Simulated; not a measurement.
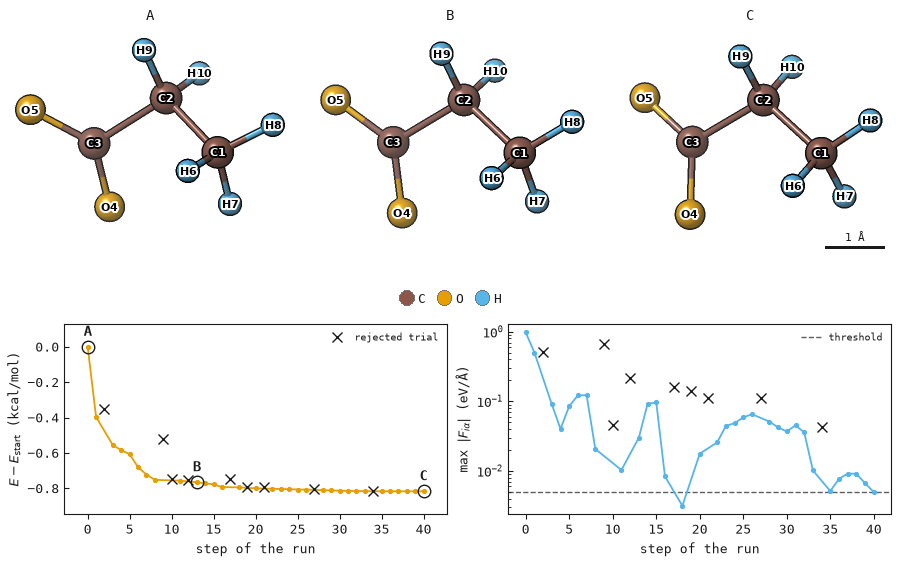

Frames of a relaxation of C₃H₅O₂ (charge −1), marked on the history of the run. Style: ball-and-stick. Shown at a tilt.

The start comes from GFN2-xTB.

Computed with RKS PBE0-D4/def2-TZVPD. Settings: force threshold 0.005 eV/Å; at most 150 steps.

What happens along the run?

O4 moves most after the best rigid fit: 0.77 Å. By element the largest moves are O 0.77 Å, H 0.33 Å, C 0.09 Å. Near-neighbour distances that change, for instance: C2–C3 1.593 → 1.555 Å, C3–O4 1.239 → 1.249 Å. Bond angles that change, for instance: C1–C2–C3 111.4° → 115.2°, H9–C2–H10 108.4° → 105.5°, C2–C1–H7 108.6° → 110.6°. Among other motions, groups turn about C2–C3 by about 45°. The energy falls by 0.82 kcal/mol in 31 accepted moves (40 points after the start). The largest force component goes from 0.98 to 0.005 eV/Å. The line search rejected the trial steps at points 2, 9, 10, 12, 17, 19, 21, 27 and more of the run, counted from 0. The forces were under the threshold at step 18 (counted from 0), but the run went on from there. From step 0 to 13: O5 moves most (0.36 Å), energy −0.77 kcal/mol. From step 13 to 40: O4 moves most (0.43 Å), energy −0.05 kcal/mol.

Timing: a run of the PBE0-D4/def2-TZVPD relaxation behind this (10 atoms in its input) took 2.5 min of wall time on 4 threads of Arm Neoverse V1. Launch command: `dft run in.yaml --threads 4 --pin off --events-out ev --progress --plain --max-ram 10444MiB`. The host was shared, and the program was a development build.
